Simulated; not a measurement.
**Run report: Ge2H4ClOF, molecular dynamics (part 1 of 2)**

The run: molecular dynamics of Ge2H4ClOF. Method and program: RKS PBE/def2-SVP.

It belongs to a series of runs on one base structure; here: dynamics from the start. Figures and captions count atoms from 1; the log counts them from 0 in places.

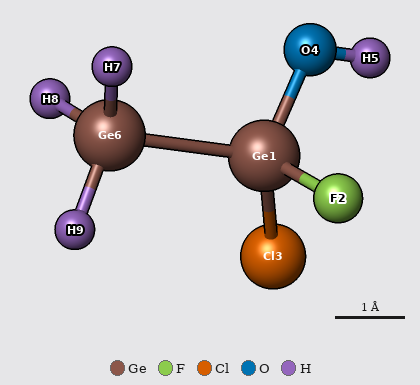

Fig. 1: The input geometry (ball-and-stick view, seen at a tilt; atoms are numbered from 1 in the order of the input). Sticks mark near contacts.

### Key numbers

```csv
quantity,value
outcome,finished
mean temperature over the second half,1726 K
trajectory,"166 steps, 83 fs"
ensemble,nve
temperature in the input,3000.0 K
time step,0.5 fs
potential energy (last step),−130341.5846 eV
mean-field energy (last step),−130341.5846 eV
largest force (length of the vector) (last step),3.935 eV/Å
hardware,"4 threads of AMD EPYC (Zen 5), 32 GiB of memory available, shared host"
wall time,86 s (CPU time 5.2 min)
peak memory,0.22 GiB
```

### Notes

So short a trajectory is not equilibrated.

### Input file
```yaml
crystal:
  periodic: [false, false, false]
  atoms:
    - { symbol: Ge, position_ang: [-0.199368, -0.078228, -0.142895] }
    - { symbol: F, position_ang: [0.265187, -0.129363, 1.555619] }
    - { symbol: Cl, position_ang: [1.644295, 0.453181, -1.182577] }
    - { symbol: O, position_ang: [-1.386175, 1.238445, -0.326088] }
    - { symbol: H, position_ang: [-0.992221, 2.106543, -0.110142] }
    - { symbol: Ge, position_ang: [-1.144467, -2.193899, -0.880046] }
    - { symbol: H, position_ang: [-2.398436, -2.504239, -0.031217] }
    - { symbol: H, position_ang: [-1.509126, -2.054541, -2.375354] }
    - { symbol: H, position_ang: [-0.06459, -3.281099, -0.6818] }
basis:
  gaussian: { orbitals: def2-SVP }
hamiltonian:
  xc: pbe
md:
  timestep: 0.5
  n_steps: 166
  ensemble: nve
  temperature: 3000.0
  initial_velocities: maxwell_boltzmann
  seed: 384749
```

Command:
```bash
dft run input.yaml --threads 4 --pin off --max-ram 5120MiB --backend cpu --events-out ev --progress --plain --runs-dir out
```

### The program's output
```
Engine: dft, x86_64-unknown-linux-gnu
Functional definition: PBE
  parameter kappa = 0.804
  parameter beta = 0.06672455060314922
  exchange = pbe_x(kappa = kappa, mu = beta*pi^2/3)
  correlation = pbe_c(beta = beta)
1420 factors; their error is unknown
mean field evaluation 1: about -130334.7208 eV, gradient 6.9e1 eV
mean field evaluation 2: about -130270.6375 eV, gradient 1.8e2 eV
mean field evaluation 4: about -130341.6853 eV, gradient 2.0e1 eV
mean field evaluation 8: about -130342.3737 eV, gradient 9.9e-2 eV
mean field evaluation 16: about -130342.2812 eV, gradient 6.1e-5 eV
mean field -130342.28122575 eV, -4789.9904858749 hartree, gradient 6.1e-5 eV, S^2 0.000000; 0 other end points of the search recorded, 0 dependent functions left out
the calculation of the forces begins
reference -130342.28126254 eV, -4789.9904872268 hartree; 51, 51 occupied and 79, 79 virtual orbitals, 1420 factors
md step     0: t =     0.00 fs  T =  3000.0 K  F+E_penalty+E_count = -130342.28122575 eV  E_kin = 2.714460 eV  conserved = -130339.56676577 eV  (27 SCF iters)
these checks for a lower state are left out or cut short: starts, cluster_reference, orbital_swaps, neighbouring_geometries, increment
1420 factors; their error is unknown
mean field -130342.24704770 eV, -4789.9892298547 hartree, gradient 6.0e-5 eV, S^2 0.000000; 0 other end points of the search recorded, 0 dependent functions left out
the calculation of the forces begins
reference -130342.24708456 eV, -4789.9892312093 hartree; 51, 51 occupied and 79, 79 virtual orbitals, 1420 factors
md step     1: t =     0.50 fs  T =  2962.9 K  F+E_penalty+E_count = -130342.24704770 eV  E_kin = 2.680917 eV  conserved = -130339.56613076 eV  (26 SCF iters)
[... from here on the SCF iterations and repeated set-up lines of each step are left out, up to the last step ...]
md step     2: t =     1.00 fs  T =  2860.9 K  F+E_penalty+E_count = -130342.15337466 eV  E_kin = 2.588593 eV  conserved = -130339.56478184 eV  (26 SCF iters)
md step     3: t =     1.50 fs  T =  2715.9 K  F+E_penalty+E_count = -130342.02056257 eV  E_kin = 2.457388 eV  conserved = -130339.56317408 eV  (26 SCF iters)
md step     4: t =     2.00 fs  T =  2554.7 K  F+E_penalty+E_count = -130341.87327902 eV  E_kin = 2.311589 eV  conserved = -130339.56169044 eV  (26 SCF iters)
md step     5: t =     2.50 fs  T =  2402.6 K  F+E_penalty+E_count = -130341.73450040 eV  E_kin = 2.173908 eV  conserved = -130339.56059242 eV  (26 SCF iters)
md step     6: t =     3.00 fs  T =  2278.2 K  F+E_penalty+E_count = -130341.62134718 eV  E_kin = 2.061328 eV  conserved = -130339.56001875 eV  (26 SCF iters)
md step     7: t =     3.50 fs  T =  2191.4 K  F+E_penalty+E_count = -130341.54278712 eV  E_kin = 1.982785 eV  conserved = -130339.56000258 eV  (26 SCF iters)
md step     8: t =     4.00 fs  T =  2142.5 K  F+E_penalty+E_count = -130341.49902751 eV  E_kin = 1.938547 eV  conserved = -130339.56048098 eV  (26 SCF iters)
md step     9: t =     4.50 fs  T =  2123.2 K  F+E_penalty+E_count = -130341.48242693 eV  E_kin = 1.921118 eV  conserved = -130339.56130847 eV  (27 SCF iters)
md step    10: t =     5.00 fs  T =  2119.2 K  F+E_penalty+E_count = -130341.47978625 eV  E_kin = 1.917540 eV  conserved = -130339.56224667 eV  (26 SCF iters)
md step    11: t =     5.50 fs  T =  2114.4 K  F+E_penalty+E_count = -130341.47613954 eV  E_kin = 1.913191 eV  conserved = -130339.56294860 eV  (26 SCF iters)
md step    12: t =     6.00 fs  T =  2096.7 K  F+E_penalty+E_count = -130341.46017672 eV  E_kin = 1.897164 eV  conserved = -130339.56301238 eV  (27 SCF iters)
md step    13: t =     6.50 fs  T =  2064.5 K  F+E_penalty+E_count = -130341.43023671 eV  E_kin = 1.868001 eV  conserved = -130339.56223547 eV  (27 SCF iters)
md step    14: t =     7.00 fs  T =  2029.1 K  F+E_penalty+E_count = -130341.39699143 eV  E_kin = 1.835993 eV  conserved = -130339.56099795 eV  (26 SCF iters)
md step    15: t =     7.50 fs  T =  2008.6 K  F+E_penalty+E_count = -130341.37765159 eV  E_kin = 1.817403 eV  conserved = -130339.56024870 eV  (26 SCF iters)
md step    16: t =     8.00 fs  T =  2013.5 K  F+E_penalty+E_count = -130341.38254142 eV  E_kin = 1.821837 eV  conserved = -130339.56070489 eV  (26 SCF iters)
md step    17: t =     8.50 fs  T =  2037.1 K  F+E_penalty+E_count = -130341.40524764 eV  E_kin = 1.843172 eV  conserved = -130339.56207604 eV  (27 SCF iters)
md step    18: t =     9.00 fs  T =  2059.1 K  F+E_penalty+E_count = -130341.42655638 eV  E_kin = 1.863118 eV  conserved = -130339.56343878 eV  (26 SCF iters)
md step    19: t =     9.50 fs  T =  2059.1 K  F+E_penalty+E_count = -130341.42733036 eV  E_kin = 1.863158 eV  conserved = -130339.56417205 eV  (26 SCF iters)
md step    20: t =    10.00 fs  T =  2026.3 K  F+E_penalty+E_count = -130341.39769979 eV  E_kin = 1.833449 eV  conserved = -130339.56425040 eV  (29 SCF iters)
md step    21: t =    10.50 fs  T =  1960.7 K  F+E_penalty+E_count = -130341.33795220 eV  E_kin = 1.774048 eV  conserved = -130339.56390380 eV  (26 SCF iters)
md step    22: t =    11.00 fs  T =  1870.1 K  F+E_penalty+E_count = -130341.25540566 eV  E_kin = 1.692140 eV  conserved = -130339.56326526 eV  (27 SCF iters)
md step    23: t =    11.50 fs  T =  1768.1 K  F+E_penalty+E_count = -130341.16215790 eV  E_kin = 1.599828 eV  conserved = -130339.56233017 eV  (26 SCF iters)
md step    24: t =    12.00 fs  T =  1672.7 K  F+E_penalty+E_count = -130341.07462374 eV  E_kin = 1.513506 eV  conserved = -130339.56111800 eV  (26 SCF iters)
md step    25: t =    12.50 fs  T =  1605.6 K  F+E_penalty+E_count = -130341.01265923 eV  E_kin = 1.452785 eV  conserved = -130339.55987447 eV  (26 SCF iters)
md step    26: t =    13.00 fs  T =  1587.4 K  F+E_penalty+E_count = -130340.99546611 eV  E_kin = 1.436335 eV  conserved = -130339.55913066 eV  (27 SCF iters)
md step    27: t =    13.50 fs  T =  1629.4 K  F+E_penalty+E_count = -130341.03373564 eV  E_kin = 1.474294 eV  conserved = -130339.55944166 eV  (25 SCF iters)
md step    28: t =    14.00 fs  T =  1725.1 K  F+E_penalty+E_count = -130341.12183188 eV  E_kin = 1.560884 eV  conserved = -130339.56094757 eV  (26 SCF iters)
md step    29: t =    14.50 fs  T =  1849.1 K  F+E_penalty+E_count = -130341.23618879 eV  E_kin = 1.673062 eV  conserved = -130339.56312715 eV  (27 SCF iters)
md step    30: t =    15.00 fs  T =  1965.2 K  F+E_penalty+E_count = -130341.34319304 eV  E_kin = 1.778167 eV  conserved = -130339.56502629 eV  (27 SCF iters)
md step    31: t =    15.50 fs  T =  2041.8 K  F+E_penalty+E_count = -130341.41325234 eV  E_kin = 1.847432 eV  conserved = -130339.56581997 eV  (26 SCF iters)
md step    32: t =    16.00 fs  T =  2064.0 K  F+E_penalty+E_count = -130341.43293863 eV  E_kin = 1.867592 eV  conserved = -130339.56534661 eV  (26 SCF iters)
md step    33: t =    16.50 fs  T =  2037.1 K  F+E_penalty+E_count = -130341.40746111 eV  E_kin = 1.843223 eV  conserved = -130339.56423784 eV  (27 SCF iters)
md step    34: t =    17.00 fs  T =  1976.6 K  F+E_penalty+E_count = -130341.35184367 eV  E_kin = 1.788474 eV  conserved = -130339.56336998 eV  (26 SCF iters)
md step    35: t =    17.50 fs  T =  1896.0 K  F+E_penalty+E_count = -130341.27863521 eV  E_kin = 1.715583 eV  conserved = -130339.56305243 eV  (27 SCF iters)
md step    36: t =    18.00 fs  T =  1801.8 K  F+E_penalty+E_count = -130341.19324303 eV  E_kin = 1.630335 eV  conserved = -130339.56290784 eV  (27 SCF iters)
md step    37: t =    18.50 fs  T =  1697.8 K  F+E_penalty+E_count = -130341.09869116 eV  E_kin = 1.536181 eV  conserved = -130339.56251034 eV  (27 SCF iters)
md step    38: t =    19.00 fs  T =  1591.0 K  F+E_penalty+E_count = -130341.00144386 eV  E_kin = 1.439594 eV  conserved = -130339.56185001 eV  (27 SCF iters)
md step    39: t =    19.50 fs  T =  1492.6 K  F+E_penalty+E_count = -130340.91171196 eV  E_kin = 1.350507 eV  conserved = -130339.56120466 eV  (27 SCF iters)
md step    40: t =    20.00 fs  T =  1413.3 K  F+E_penalty+E_count = -130340.83956315 eV  E_kin = 1.278752 eV  conserved = -130339.56081113 eV  (27 SCF iters)
md step    41: t =    20.50 fs  T =  1360.1 K  F+E_penalty+E_count = -130340.79135758 eV  E_kin = 1.230641 eV  conserved = -130339.56071663 eV  (27 SCF iters)
md step    42: t =    21.00 fs  T =  1335.0 K  F+E_penalty+E_count = -130340.76881262 eV  E_kin = 1.207978 eV  conserved = -130339.56083462 eV  (32 SCF iters)
md step    43: t =    21.50 fs  T =  1336.2 K  F+E_penalty+E_count = -130340.77009739 eV  E_kin = 1.209039 eV  conserved = -130339.56105852 eV  (28 SCF iters)
md step    44: t =    22.00 fs  T =  1359.4 K  F+E_penalty+E_count = -130340.79135036 eV  E_kin = 1.230014 eV  conserved = -130339.56133594 eV  (28 SCF iters)
md step    45: t =    22.50 fs  T =  1399.0 K  F+E_penalty+E_count = -130340.82752739 eV  E_kin = 1.265856 eV  conserved = -130339.56167180 eV  (28 SCF iters)
md step    46: t =    23.00 fs  T =  1448.2 K  F+E_penalty+E_count = -130340.87246893 eV  E_kin = 1.310383 eV  conserved = -130339.56208599 eV  (27 SCF iters)
md step    47: t =    23.50 fs  T =  1498.9 K  F+E_penalty+E_count = -130340.91879738 eV  E_kin = 1.356250 eV  conserved = -130339.56254758 eV  (30 SCF iters)
md step    48: t =    24.00 fs  T =  1542.5 K  F+E_penalty+E_count = -130340.95859449 eV  E_kin = 1.395671 eV  conserved = -130339.56292335 eV  (29 SCF iters)
md step    49: t =    24.50 fs  T =  1572.3 K  F+E_penalty+E_count = -130340.98560312 eV  E_kin = 1.422626 eV  conserved = -130339.56297754 eV  (29 SCF iters)
md step    50: t =    25.00 fs  T =  1587.2 K  F+E_penalty+E_count = -130340.99868828 eV  E_kin = 1.436150 eV  conserved = -130339.56253875 eV  (29 SCF iters)
md step    51: t =    25.50 fs  T =  1594.0 K  F+E_penalty+E_count = -130341.00410016 eV  E_kin = 1.442319 eV  conserved = -130339.56178149 eV  (29 SCF iters)
md step    52: t =    26.00 fs  T =  1604.0 K  F+E_penalty+E_count = -130341.01262488 eV  E_kin = 1.451299 eV  conserved = -130339.56132550 eV  (26 SCF iters)
md step    53: t =    26.50 fs  T =  1623.4 K  F+E_penalty+E_count = -130341.03069120 eV  E_kin = 1.468910 eV  conserved = -130339.56178092 eV  (27 SCF iters)
md step    54: t =    27.00 fs  T =  1645.6 K  F+E_penalty+E_count = -130341.05205237 eV  E_kin = 1.488998 eV  conserved = -130339.56305402 eV  (27 SCF iters)
md step    55: t =    27.50 fs  T =  1652.2 K  F+E_penalty+E_count = -130341.05926578 eV  E_kin = 1.494922 eV  conserved = -130339.56434338 eV  (27 SCF iters)
md step    56: t =    28.00 fs  T =  1624.9 K  F+E_penalty+E_count = -130341.03506869 eV  E_kin = 1.470250 eV  conserved = -130339.56481887 eV  (27 SCF iters)
md step    57: t =    28.50 fs  T =  1558.5 K  F+E_penalty+E_count = -130340.97432706 eV  E_kin = 1.410165 eV  conserved = -130339.56416220 eV  (26 SCF iters)
md step    58: t =    29.00 fs  T =  1465.7 K  F+E_penalty+E_count = -130340.88875293 eV  E_kin = 1.326155 eV  conserved = -130339.56259810 eV  (27 SCF iters)
md step    59: t =    29.50 fs  T =  1373.5 K  F+E_penalty+E_count = -130340.80345087 eV  E_kin = 1.242730 eV  conserved = -130339.56072112 eV  (27 SCF iters)
md step    60: t =    30.00 fs  T =  1313.5 K  F+E_penalty+E_count = -130340.74778099 eV  E_kin = 1.188487 eV  conserved = -130339.55929384 eV  (27 SCF iters)
md step    61: t =    30.50 fs  T =  1309.6 K  F+E_penalty+E_count = -130340.74389468 eV  E_kin = 1.184961 eV  conserved = -130339.55893359 eV  (27 SCF iters)
md step    62: t =    31.00 fs  T =  1368.0 K  F+E_penalty+E_count = -130340.79757764 eV  E_kin = 1.237781 eV  conserved = -130339.55979694 eV  (27 SCF iters)
md step    63: t =    31.50 fs  T =  1474.7 K  F+E_penalty+E_count = -130340.89588632 eV  E_kin = 1.334374 eV  conserved = -130339.56151280 eV  (27 SCF iters)
md step    64: t =    32.00 fs  T =  1601.4 K  F+E_penalty+E_count = -130341.01247264 eV  E_kin = 1.449021 eV  conserved = -130339.56345155 eV  (27 SCF iters)
md step    65: t =    32.50 fs  T =  1715.1 K  F+E_penalty+E_count = -130341.11687955 eV  E_kin = 1.551814 eV  conserved = -130339.56506563 eV  (26 SCF iters)
md step    66: t =    33.00 fs  T =  1787.1 K  F+E_penalty+E_count = -130341.18300322 eV  E_kin = 1.616984 eV  conserved = -130339.56601932 eV  (30 SCF iters)
md step    67: t =    33.50 fs  T =  1799.9 K  F+E_penalty+E_count = -130341.19470049 eV  E_kin = 1.628597 eV  conserved = -130339.56610380 eV  (27 SCF iters)
md step    68: t =    34.00 fs  T =  1750.9 K  F+E_penalty+E_count = -130341.14940686 eV  E_kin = 1.584235 eV  conserved = -130339.56517142 eV  (27 SCF iters)
md step    69: t =    34.50 fs  T =  1654.6 K  F+E_penalty+E_count = -130341.06038447 eV  E_kin = 1.497088 eV  conserved = -130339.56329657 eV  (27 SCF iters)
md step    70: t =    35.00 fs  T =  1540.7 K  F+E_penalty+E_count = -130340.95511744 eV  E_kin = 1.394021 eV  conserved = -130339.56109657 eV  (27 SCF iters)
md step    71: t =    35.50 fs  T =  1443.4 K  F+E_penalty+E_count = -130340.86571563 eV  E_kin = 1.306054 eV  conserved = -130339.55966198 eV  (27 SCF iters)
md step    72: t =    36.00 fs  T =  1385.2 K  F+E_penalty+E_count = -130340.81304995 eV  E_kin = 1.253312 eV  conserved = -130339.55973828 eV  (27 SCF iters)
md step    73: t =    36.50 fs  T =  1365.2 K  F+E_penalty+E_count = -130340.79620203 eV  E_kin = 1.235225 eV  conserved = -130339.56097655 eV  (27 SCF iters)
md step    74: t =    37.00 fs  T =  1364.8 K  F+E_penalty+E_count = -130340.79723189 eV  E_kin = 1.234900 eV  conserved = -130339.56233208 eV  (26 SCF iters)
md step    75: t =    37.50 fs  T =  1362.6 K  F+E_penalty+E_count = -130340.79598951 eV  E_kin = 1.232949 eV  conserved = -130339.56304054 eV  (27 SCF iters)
md step    76: t =    38.00 fs  T =  1346.7 K  F+E_penalty+E_count = -130340.78153202 eV  E_kin = 1.218532 eV  conserved = -130339.56299960 eV  (26 SCF iters)
md step    77: t =    38.50 fs  T =  1317.1 K  F+E_penalty+E_count = -130340.75422398 eV  E_kin = 1.191737 eV  conserved = -130339.56248747 eV  (26 SCF iters)
md step    78: t =    39.00 fs  T =  1282.1 K  F+E_penalty+E_count = -130340.72186864 eV  E_kin = 1.160040 eV  conserved = -130339.56182883 eV  (28 SCF iters)
md step    79: t =    39.50 fs  T =  1252.7 K  F+E_penalty+E_count = -130340.69475965 eV  E_kin = 1.133507 eV  conserved = -130339.56125234 eV  (29 SCF iters)
md step    80: t =    40.00 fs  T =  1239.0 K  F+E_penalty+E_count = -130340.68198919 eV  E_kin = 1.121096 eV  conserved = -130339.56089330 eV  (26 SCF iters)
md step    81: t =    40.50 fs  T =  1247.1 K  F+E_penalty+E_count = -130340.68920101 eV  E_kin = 1.128375 eV  conserved = -130339.56082614 eV  (28 SCF iters)
md step    82: t =    41.00 fs  T =  1277.9 K  F+E_penalty+E_count = -130340.71733618 eV  E_kin = 1.156246 eV  conserved = -130339.56108998 eV  (28 SCF iters)
md step    83: t =    41.50 fs  T =  1326.7 K  F+E_penalty+E_count = -130340.76207107 eV  E_kin = 1.200393 eV  conserved = -130339.56167805 eV  (27 SCF iters)
md step    84: t =    42.00 fs  T =  1383.3 K  F+E_penalty+E_count = -130340.81411558 eV  E_kin = 1.251627 eV  conserved = -130339.56248823 eV  (27 SCF iters)
md step    85: t =    42.50 fs  T =  1434.2 K  F+E_penalty+E_count = -130340.86101079 eV  E_kin = 1.297728 eV  conserved = -130339.56328248 eV  (28 SCF iters)
md step    86: t =    43.00 fs  T =  1467.0 K  F+E_penalty+E_count = -130340.89102463 eV  E_kin = 1.327328 eV  conserved = -130339.56369675 eV  (28 SCF iters)
md step    87: t =    43.50 fs  T =  1475.6 K  F+E_penalty+E_count = -130340.89862753 eV  E_kin = 1.335175 eV  conserved = -130339.56345266 eV  (27 SCF iters)
md step    88: t =    44.00 fs  T =  1465.0 K  F+E_penalty+E_count = -130340.88831527 eV  E_kin = 1.325604 eV  conserved = -130339.56271136 eV  (27 SCF iters)
md step    89: t =    44.50 fs  T =  1447.6 K  F+E_penalty+E_count = -130340.87193130 eV  E_kin = 1.309800 eV  conserved = -130339.56213123 eV  (32 SCF iters)
md step    90: t =    45.00 fs  T =  1433.4 K  F+E_penalty+E_count = -130340.85918725 eV  E_kin = 1.296942 eV  conserved = -130339.56224487 eV  (26 SCF iters)
md step    91: t =    45.50 fs  T =  1423.0 K  F+E_penalty+E_count = -130340.85027664 eV  E_kin = 1.287514 eV  conserved = -130339.56276278 eV  (26 SCF iters)
md step    92: t =    46.00 fs  T =  1411.2 K  F+E_penalty+E_count = -130340.83975627 eV  E_kin = 1.276866 eV  conserved = -130339.56289009 eV  (27 SCF iters)
md step    93: t =    46.50 fs  T =  1398.1 K  F+E_penalty+E_count = -130340.82734087 eV  E_kin = 1.265046 eV  conserved = -130339.56229455 eV  (26 SCF iters)
md step    94: t =    47.00 fs  T =  1393.8 K  F+E_penalty+E_count = -130340.82257459 eV  E_kin = 1.261137 eV  conserved = -130339.56143784 eV  (27 SCF iters)
md step    95: t =    47.50 fs  T =  1411.8 K  F+E_penalty+E_count = -130340.83845585 eV  E_kin = 1.277396 eV  conserved = -130339.56105967 eV  (27 SCF iters)
md step    96: t =    48.00 fs  T =  1458.2 K  F+E_penalty+E_count = -130340.88094409 eV  E_kin = 1.319429 eV  conserved = -130339.56151506 eV  (27 SCF iters)
md step    97: t =    48.50 fs  T =  1526.3 K  F+E_penalty+E_count = -130340.94364383 eV  E_kin = 1.381059 eV  conserved = -130339.56258474 eV  (27 SCF iters)
md step    98: t =    49.00 fs  T =  1599.2 K  F+E_penalty+E_count = -130341.01075305 eV  E_kin = 1.447023 eV  conserved = -130339.56372992 eV  (27 SCF iters)
md step    99: t =    49.50 fs  T =  1658.1 K  F+E_penalty+E_count = -130341.06478574 eV  E_kin = 1.500303 eV  conserved = -130339.56448310 eV  (27 SCF iters)
md step   100: t =    50.00 fs  T =  1689.8 K  F+E_penalty+E_count = -130341.09358679 eV  E_kin = 1.528937 eV  conserved = -130339.56465027 eV  (26 SCF iters)
md step   101: t =    50.50 fs  T =  1690.0 K  F+E_penalty+E_count = -130341.09347500 eV  E_kin = 1.529164 eV  conserved = -130339.56431136 eV  (26 SCF iters)
md step   102: t =    51.00 fs  T =  1662.9 K  F+E_penalty+E_count = -130341.06832517 eV  E_kin = 1.504617 eV  conserved = -130339.56370807 eV  (26 SCF iters)
md step   103: t =    51.50 fs  T =  1617.0 K  F+E_penalty+E_count = -130341.02619667 eV  E_kin = 1.463108 eV  conserved = -130339.56308880 eV  (26 SCF iters)
md step   104: t =    52.00 fs  T =  1561.9 K  F+E_penalty+E_count = -130340.97583380 eV  E_kin = 1.413281 eV  conserved = -130339.56255263 eV  (26 SCF iters)
md step   105: t =    52.50 fs  T =  1506.7 K  F+E_penalty+E_count = -130340.92528219 eV  E_kin = 1.363286 eV  conserved = -130339.56199654 eV  (28 SCF iters)
md step   106: t =    53.00 fs  T =  1460.9 K  F+E_penalty+E_count = -130340.88315129 eV  E_kin = 1.321832 eV  conserved = -130339.56131945 eV  (29 SCF iters)
md step   107: t =    53.50 fs  T =  1435.4 K  F+E_penalty+E_count = -130340.85952473 eV  E_kin = 1.298770 eV  conserved = -130339.56075428 eV  (28 SCF iters)
md step   108: t =    54.00 fs  T =  1438.2 K  F+E_penalty+E_count = -130340.86215932 eV  E_kin = 1.301338 eV  conserved = -130339.56082087 eV  (28 SCF iters)
md step   109: t =    54.50 fs  T =  1467.0 K  F+E_penalty+E_count = -130340.88910827 eV  E_kin = 1.327387 eV  conserved = -130339.56172160 eV  (29 SCF iters)
md step   110: t =    55.00 fs  T =  1506.6 K  F+E_penalty+E_count = -130340.92613812 eV  E_kin = 1.363187 eV  conserved = -130339.56295128 eV  (28 SCF iters)
md step   111: t =    55.50 fs  T =  1536.5 K  F+E_penalty+E_count = -130340.95405156 eV  E_kin = 1.390300 eV  conserved = -130339.56375186 eV  (29 SCF iters)
md step   112: t =    56.00 fs  T =  1542.8 K  F+E_penalty+E_count = -130340.95976321 eV  E_kin = 1.395994 eV  conserved = -130339.56376880 eV  (29 SCF iters)
md step   113: t =    56.50 fs  T =  1523.8 K  F+E_penalty+E_count = -130340.94193294 eV  E_kin = 1.378778 eV  conserved = -130339.56315484 eV  (30 SCF iters)
md step   114: t =    57.00 fs  T =  1488.6 K  F+E_penalty+E_count = -130340.90918717 eV  E_kin = 1.346922 eV  conserved = -130339.56226512 eV  (26 SCF iters)
md step   115: t =    57.50 fs  T =  1451.7 K  F+E_penalty+E_count = -130340.87490860 eV  E_kin = 1.313501 eV  conserved = -130339.56140745 eV  (27 SCF iters)
md step   116: t =    58.00 fs  T =  1427.5 K  F+E_penalty+E_count = -130340.85243094 eV  E_kin = 1.291669 eV  conserved = -130339.56076165 eV  (28 SCF iters)
```
